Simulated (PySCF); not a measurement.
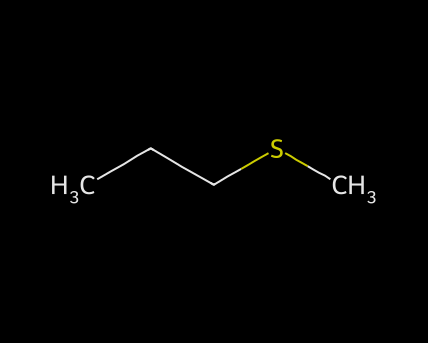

2D structure.

> Give its SMILES.

CCCSC

> Give the formula, hydrogens included.

C4H10S.

> An optimisation with PBE0-D3(BJ)/def2-SVP gave a structure of which point group?

C1. Other conformers may differ.

The parts below concern this one geometry. Atoms keep their numbers from picture to picture. The computed structure is the end point of a PBE0-D3(BJ)/def2-SVP optimisation. No frequency run is at hand to confirm it as a minimum.

## Shape

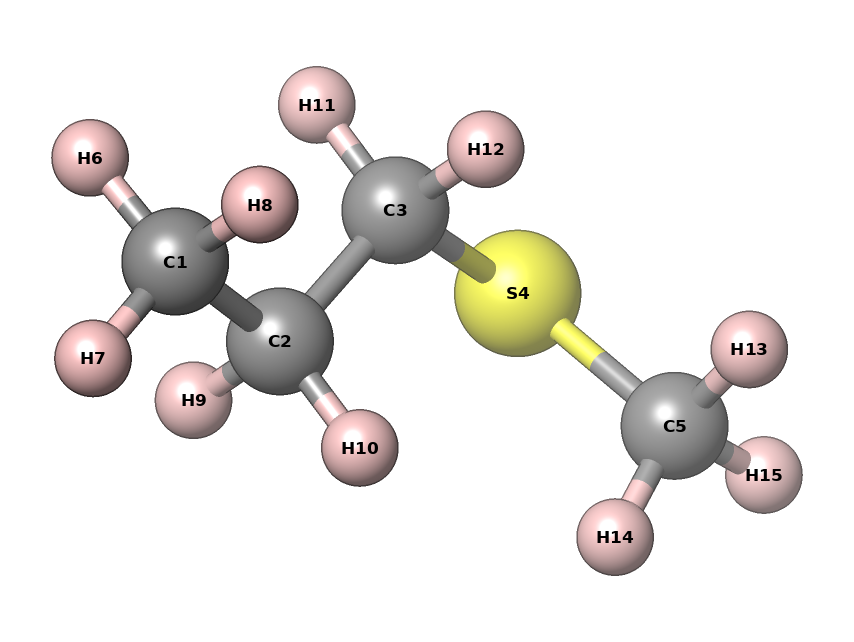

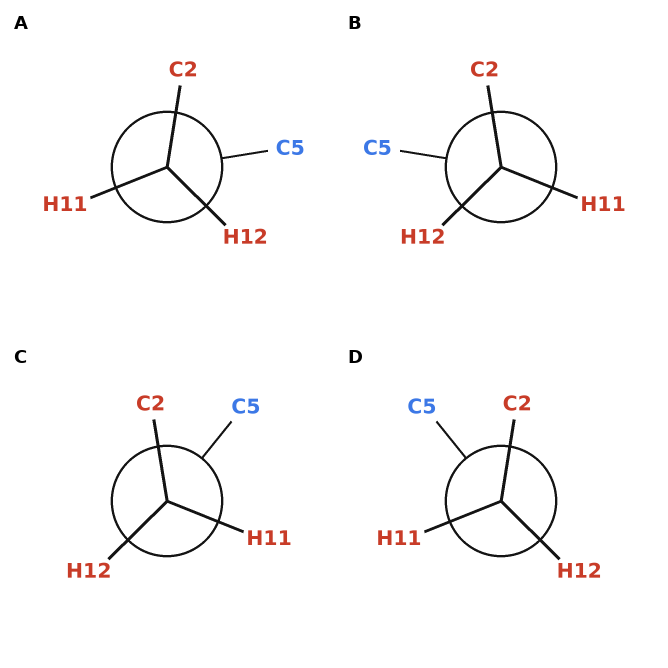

Depth is shown by fading: the farther an atom, the more it takes the colour of the background. Bonds that would overlap in a projection are set slightly apart. No frequency run is at hand to confirm it as a minimum.

> Which Newman projection shows the view along C3–S4, with C3 in front?

B. The torsion angle C2–C3–S4–C5 is −72°, synclinal (gauche).

## Levels of theory compared

No frequency run is at hand to confirm it as a minimum. Program: PySCF 2.14.0.

Compare HOMO energy (eV), dipole (D) at these levels: B3LYP/def2-SVPD; B3LYP/def2-SVPD in benzene (IEF-PCM); B3LYP/def2-SVPD in cyclohexane (IEF-PCM); BHandHLYP/aug-pcX-1 (pcseg-1 on H) (def2-SVPD on S); PBE0/pcSseg-1 in benzene (IEF-PCM); PBE0/pcSseg-1 in cyclohexane (IEF-PCM).

| level | HOMO energy (eV) | dipole (D) |
| --- | --- | --- |
| B3LYP/def2-SVPD | −6.06 | 1.71 |
| B3LYP/def2-SVPD in benzene (IEF-PCM) | −6.09 | 2.01 |
| B3LYP/def2-SVPD in cyclohexane (IEF-PCM) | −6.09 | 1.97 |
| BHandHLYP/aug-pcX-1 (pcseg-1 on H) (def2-SVPD on S) | −7.40 | 1.77 |
| PBE0/pcSseg-1 in benzene (IEF-PCM) | −6.32 | 1.99 |
| PBE0/pcSseg-1 in cyclohexane (IEF-PCM) | −6.31 | 1.96 |

## Excitation

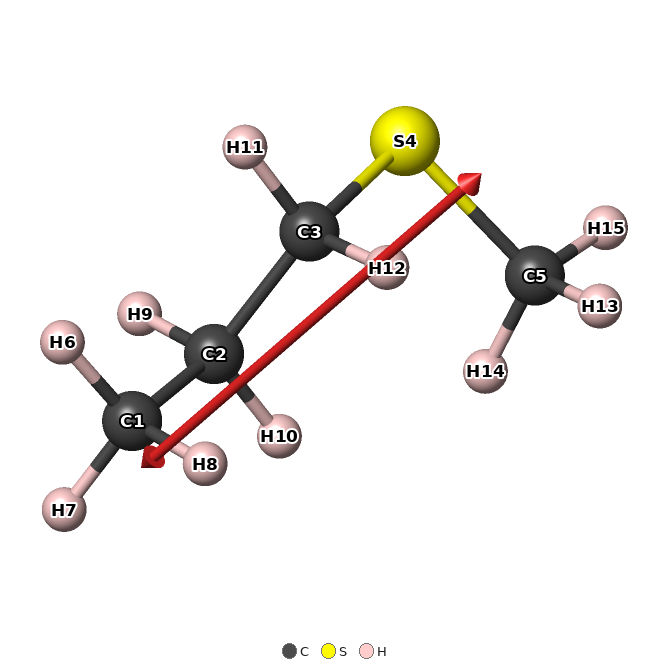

The double arrow shows the direction of the transition dipole to excited singlet state 3 (its length means nothing). No frequency run is at hand to confirm it as a minimum. Level of theory: TDDFT B3LYP/def2-SVPD, vertical, gas phase, core orbitals frozen in the response (PySCF 2.14.0).

> Where does the transition lie, and how strong is it?

6.00 eV (206 nm), oscillator strength 0.027, mainly HOMO → LUMO+2 (weight 0.92); transition dipole 1.09 D.

## Charges

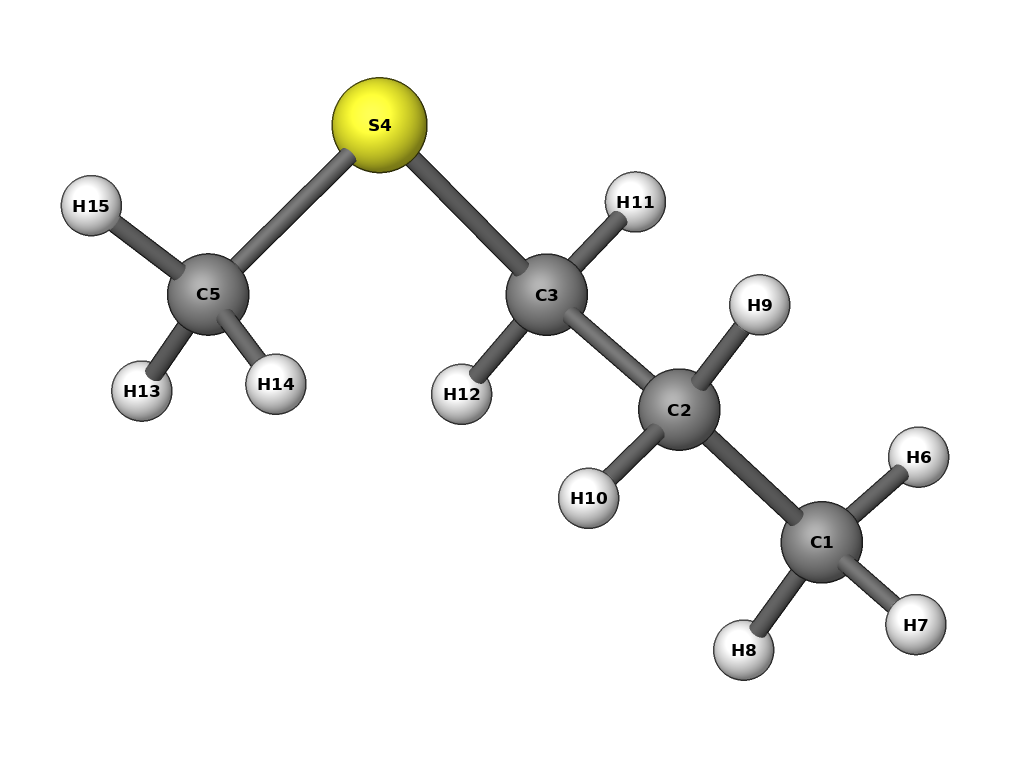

The questions are on Mulliken charges. No frequency run is at hand to confirm it as a minimum. Level of theory: PBE0/pcSseg-1 in benzene (IEF-PCM) (PySCF 2.14.0).

Give the Mulliken charges atom by atom.

| atom | value (e) |
| --- | --- |
| C1 | −0.29 |
| C2 | −0.26 |
| C3 | −0.35 |
| S4 | −0.07 |
| C5 | −0.40 |
| H6 | 0.12 |
| H7 | 0.12 |
| H8 | 0.11 |
| H9 | 0.13 |
| H10 | 0.13 |
| H11 | 0.16 |
| H12 | 0.15 |
| H13 | 0.15 |
| H14 | 0.15 |
| H15 | 0.16 |

## Polarisability

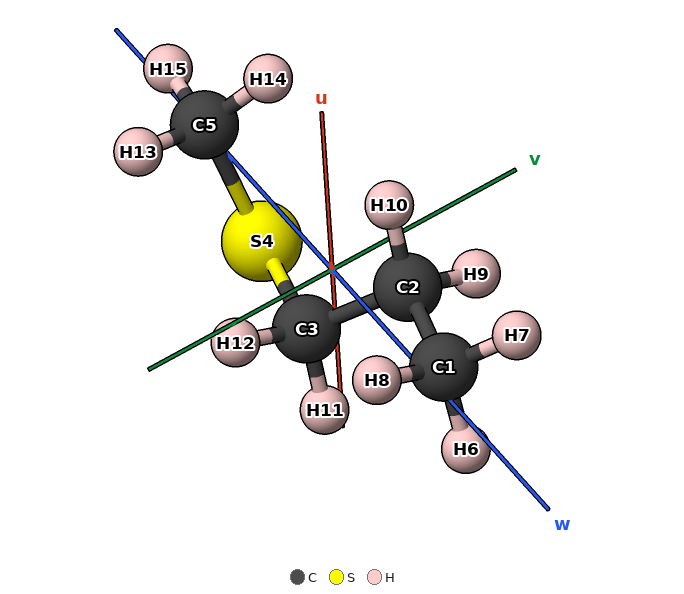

The lines u, v and w are the principal axes of the static dipole polarisability. No frequency run is at hand to confirm it as a minimum. Computed with B3LYP/def2-SVPD in cyclohexane (IEF-PCM) (PySCF 2.14.0).

> Along which axis is the molecule most polarisable, and along which least?

Most along w (close to the long direction C1···C5), least along v.

> Give the three principal values.

u 79.5, v 72.9, w 97.4 bohr³; mean 83.3, anisotropy 22.0 bohr³.

Mulliken values depend strongly on the basis set and can even reverse the polarity of a bond.

Run times: 7 timed runs behind this (inputs of 15 atoms) took 19 to 34 s of wall time each (median 28 s), on one thread (processor not recorded). Of these: PBE0/pcSseg-1 NMR shielding (2 runs), 19 to 22 s each; TDDFT B3LYP/def2-SVPD (3 runs), 28 to 31 s each; PBE0-D3(BJ)/def2-SVP geometry optimisation, 34 s. The times give a sense of scale, and aren't a controlled comparison.
